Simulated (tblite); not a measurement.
**C₅H₁₁N: geometry relaxation**

The run: geometry relaxation of C₅H₁₁N. Method and program: GFN2-xTB geometry optimisation, gas phase (tblite 0.8.0).

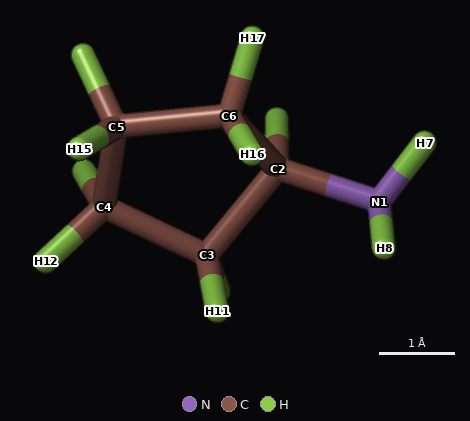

Figure 1. The structure as given in the input (stick view, seen at a tilt; atoms are numbered from 1 in the order of the input). Bond lengths as drawn: C–C 1.53 to 1.55 Å, C–H 1.09 to 1.11 Å, C–N 1.45 Å and H–N 1.01 to 1.02 Å.

### The input
```
{"job": {"xc": "GFN2-xTB", "basis": "xTB", "kind": "relax"}, "charge": 0, "multiplicity": 1}
N      2.074700    -0.878900     0.110800
C      0.796400    -0.446500    -0.414500
C     -0.379400    -1.081400     0.329700
C     -1.584400    -0.286900    -0.181700
C     -1.055800     1.158600    -0.377500
C      0.480100     1.058500    -0.295300
H      2.834800    -0.432900    -0.392100
H      2.155900    -0.621500     1.090500
H      0.762800    -0.746400    -1.469300
H     -0.461600    -2.154300     0.140900
H     -0.244000    -0.928000     1.408500
H     -2.440700    -0.331400     0.516200
H     -1.916300    -0.706000    -1.152200
H     -1.375300     1.560900    -1.357700
H     -1.445000     1.840300     0.401900
H      0.833400     1.413600     0.683000
H      0.980600     1.649500    -1.068700
```

The first line tells a small driver script what to run in tblite; the rest is the geometry in Å.

Launched with:
```bash
OMP_NUM_THREADS=1 python <driver script> task.json out
```

### Log
```
step      E/eV     max force
  0    -523.42005    0.536
  1    -523.43418    0.263
  2    -523.44080    0.195
  3    -523.44220    0.093
  4    -523.44279    0.049
  5    -523.44311    0.043
  6    -523.44338    0.035
  7    -523.44356    0.028
  8    -523.44366    0.022
  9    -523.44371    0.018
 10    -523.44374    0.018
 11    -523.44378    0.016
 12    -523.44385    0.024
 13    -523.44392    0.023
 14    -523.44400    0.020
 15    -523.44410    0.025
 16    -523.44422    0.025
 17    -523.44432    0.022
 18    -523.44439    0.016
 19    -523.44444    0.015
 20    -523.44449    0.018
 21    -523.44455    0.023
 22    -523.44461    0.020
 23    -523.44465    0.020
 24    -523.44468    0.019
 25    -523.44471    0.013
 26    -523.44474    0.015
 27    -523.44477    0.014
 28    -523.44480    0.013
 29    -523.44482    0.012
 30    -523.44483    0.010
 31    -523.44484    0.006
 32    -523.44485    0.005
 33    -523.44485    0.005
 34    -523.44486    0.006
 35    -523.44486    0.005
 36    -523.44487    0.004
 37    -523.44487    0.004
```

### Trajectory as extended XYZ (Å, eV, eV/Å), 6 of the 12 frames kept, from step=0 to step=37
```
17
Properties=species:S:1:pos:R:3:forces:R:3 step=0 energy=-523.42005
N     2.0747   -0.8789    0.1108    0.0090   0.0150   0.0090
C     0.7964   -0.4465   -0.4145   -0.0150   0.0140   0.0350
C    -0.3794   -1.0814    0.3297   -0.1120  -0.0330   0.0390
C    -1.5844   -0.2869   -0.1817   -0.2550   0.0010  -0.0750
C    -1.0558    1.1586   -0.3775   -0.2120   0.1460  -0.0660
C     0.4801    1.0585   -0.2953   -0.0570   0.1150   0.0180
H     2.8348   -0.4329   -0.3921   -0.0160  -0.0080   0.0130
H     2.1559   -0.6215    1.0905    0.0000  -0.0040  -0.0260
H     0.7628   -0.7464   -1.4693    0.0010   0.0120   0.0420
H    -0.4616   -2.1543    0.1409    0.0010   0.1590   0.0240
H    -0.2440   -0.9280    1.4085   -0.0400  -0.0340  -0.1950
H    -2.4407   -0.3314    0.5162    0.3990   0.0460  -0.3300
H    -1.9163   -0.7060   -1.1522    0.1460   0.2190   0.4670
H    -1.3753    1.5609   -1.3577    0.1420  -0.1920   0.4700
H    -1.4450    1.8403    0.4019    0.1580  -0.3370  -0.3570
H     0.8334    1.4136    0.6830   -0.0640  -0.0470  -0.1700
H     0.9806    1.6495   -1.0687   -0.0840  -0.0730   0.1030
17
Properties=species:S:1:pos:R:3:forces:R:3 step=6 energy=-523.44338
N     2.0724   -0.8771    0.1119    0.0220  -0.0160   0.0110
C     0.7950   -0.4449   -0.4127    0.0120  -0.0090   0.0040
C    -0.3819   -1.0792    0.3273   -0.0140  -0.0130   0.0100
C    -1.5801   -0.2829   -0.1810   -0.0320  -0.0030  -0.0130
C    -1.0542    1.1527   -0.3773   -0.0280   0.0200  -0.0060
C     0.4761    1.0579   -0.2961    0.0010   0.0240   0.0020
H     2.8324   -0.4333   -0.3916    0.0050   0.0040  -0.0030
H     2.1561   -0.6212    1.0907   -0.0040   0.0070   0.0090
H     0.7624   -0.7448   -1.4660    0.0040  -0.0030  -0.0120
H    -0.4654   -2.1466    0.1386   -0.0080  -0.0140  -0.0200
H    -0.2493   -0.9291    1.4002    0.0000  -0.0050   0.0130
H    -2.4247   -0.3241    0.5059    0.0220   0.0220   0.0140
H    -1.9105   -0.6941   -1.1359    0.0070   0.0080  -0.0050
H    -1.3709    1.5504   -1.3415    0.0060  -0.0210  -0.0030
H    -1.4410    1.8228    0.3907    0.0070  -0.0190   0.0140
H     0.8272    1.4138    0.6758    0.0040   0.0100   0.0090
H     0.9724    1.6470   -1.0665   -0.0030   0.0070  -0.0240
17
Properties=species:S:1:pos:R:3:forces:R:3 step=13 energy=-523.44392
N     2.0736   -0.8771    0.1145    0.0010   0.0070   0.0130
C     0.7956   -0.4450   -0.4109    0.0160  -0.0010  -0.0070
C    -0.3839   -1.0812    0.3257    0.0220  -0.0060   0.0010
C    -1.5810   -0.2821   -0.1813   -0.0010  -0.0120   0.0070
C    -1.0548    1.1525   -0.3773    0.0050   0.0090  -0.0010
C     0.4758    1.0593   -0.2972    0.0150  -0.0020  -0.0020
H     2.8341   -0.4333   -0.3891   -0.0120  -0.0030   0.0010
H     2.1565   -0.6184    1.0928   -0.0020   0.0030   0.0120
H     0.7659   -0.7452   -1.4643   -0.0030  -0.0010  -0.0120
H    -0.4687   -2.1480    0.1318   -0.0020   0.0020  -0.0140
H    -0.2512   -0.9362    1.3996   -0.0050  -0.0040   0.0040
H    -2.4207   -0.3176    0.5110   -0.0080  -0.0070  -0.0040
H    -1.9124   -0.6925   -1.1361   -0.0130   0.0050   0.0120
H    -1.3710    1.5472   -1.3425   -0.0040   0.0090   0.0100
H    -1.4401    1.8187    0.3944   -0.0030   0.0070  -0.0090
H     0.8291    1.4194    0.6728   -0.0030   0.0010  -0.0020
H     0.9693    1.6467   -1.0713   -0.0030  -0.0070  -0.0090
17
Properties=species:S:1:pos:R:3:forces:R:3 step=23 energy=-523.44465
N     2.0730   -0.8730    0.1286   -0.0020   0.0050   0.0030
C     0.7984   -0.4453   -0.4087    0.0040   0.0020  -0.0130
C    -0.3843   -1.0865    0.3181    0.0080  -0.0010  -0.0030
C    -1.5825   -0.2801   -0.1760    0.0010  -0.0050   0.0020
C    -1.0543    1.1538   -0.3753   -0.0040  -0.0020   0.0000
C     0.4769    1.0592   -0.3046   -0.0030   0.0030   0.0020
H     2.8354   -0.4347   -0.3765    0.0010  -0.0010   0.0050
H     2.1521   -0.6052    1.1048   -0.0090   0.0030   0.0050
H     0.7787   -0.7472   -1.4617   -0.0010  -0.0100  -0.0170
H    -0.4704   -2.1493    0.1037   -0.0050  -0.0030   0.0090
H    -0.2525   -0.9607    1.3945    0.0010  -0.0010  -0.0020
H    -2.4158   -0.3155    0.5243    0.0000   0.0040   0.0000
H    -1.9277   -0.6869   -1.1274    0.0000   0.0040   0.0010
H    -1.3759    1.5499   -1.3382   -0.0040   0.0000   0.0020
H    -1.4352    1.8219    0.3971    0.0050  -0.0020   0.0000
H     0.8358    1.4293    0.6592    0.0070   0.0020   0.0010
H     0.9642    1.6376   -1.0895    0.0000   0.0030   0.0070
17
Properties=species:S:1:pos:R:3:forces:R:3 step=30 energy=-523.44483
N     2.0715   -0.8710    0.1330   -0.0020  -0.0010  -0.0010
C     0.7990   -0.4464   -0.4125    0.0050   0.0040   0.0000
C    -0.3838   -1.0882    0.3144    0.0100   0.0000   0.0000
C    -1.5826   -0.2795   -0.1743   -0.0020  -0.0070   0.0000
C    -1.0541    1.1539   -0.3740   -0.0010   0.0020  -0.0020
C     0.4771    1.0585   -0.3079    0.0020   0.0000  -0.0020
H     2.8370   -0.4347   -0.3692   -0.0040   0.0010   0.0060
H     2.1430   -0.5985    1.1087    0.0000  -0.0010  -0.0040
H     0.7831   -0.7507   -1.4653    0.0020   0.0020   0.0050
H    -0.4715   -2.1509    0.0994   -0.0040   0.0030   0.0000
H    -0.2493   -0.9653    1.3907    0.0000   0.0030   0.0000
H    -2.4131   -0.3150    0.5291   -0.0030   0.0030   0.0000
H    -1.9313   -0.6837   -1.1254   -0.0040  -0.0030   0.0000
H    -1.3794    1.5498   -1.3358    0.0020   0.0040   0.0010
H    -1.4315    1.8226    0.3994    0.0000  -0.0040   0.0020
H     0.8390    1.4288    0.6550    0.0000  -0.0060  -0.0040
H     0.9630    1.6377   -1.0930   -0.0020  -0.0010  -0.0010
17
Properties=species:S:1:pos:R:3:forces:R:3 step=37 energy=-523.44487
N     2.0712   -0.8709    0.1338    0.0000   0.0020   0.0000
C     0.7994   -0.4465   -0.4133    0.0010  -0.0010   0.0010
C    -0.3835   -1.0881    0.3136    0.0010  -0.0010  -0.0010
C    -1.5828   -0.2797   -0.1744   -0.0010   0.0000  -0.0010
C    -1.0542    1.1537   -0.3740    0.0020   0.0030   0.0010
C     0.4772    1.0582   -0.3091    0.0020  -0.0010  -0.0010
H     2.8373   -0.4336   -0.3665   -0.0010   0.0010   0.0000
H     2.1411   -0.5980    1.1095   -0.0010  -0.0030   0.0000
H     0.7848   -0.7510   -1.4659    0.0000  -0.0010   0.0020
H    -0.4723   -2.1505    0.0986    0.0010  -0.0020   0.0010
H    -0.2483   -0.9650    1.3899   -0.0010   0.0010  -0.0020
H    -2.4129   -0.3143    0.5298    0.0000   0.0000   0.0000
H    -1.9332   -0.6845   -1.1246    0.0010   0.0010  -0.0010
H    -1.3796    1.5514   -1.3349   -0.0020   0.0000   0.0020
H    -1.4307    1.8210    0.4010   -0.0010   0.0010   0.0010
H     0.8402    1.4276    0.6536   -0.0010   0.0020  -0.0020
H     0.9621    1.6375   -1.0946    0.0000  -0.0010   0.0000
```

### Results in brief

- outcome: converged
- total energy: −523.4449 eV
- hardware: 1 CPU thread, shared host
- peak memory: 0.23 GiB

Cost: the GFN2-xTB geometry optimisation behind this (17 atoms in its input) needed 0.15 s (wall time) on one thread of Arm Neoverse V1. The machine was shared with other jobs, which can slow a run.
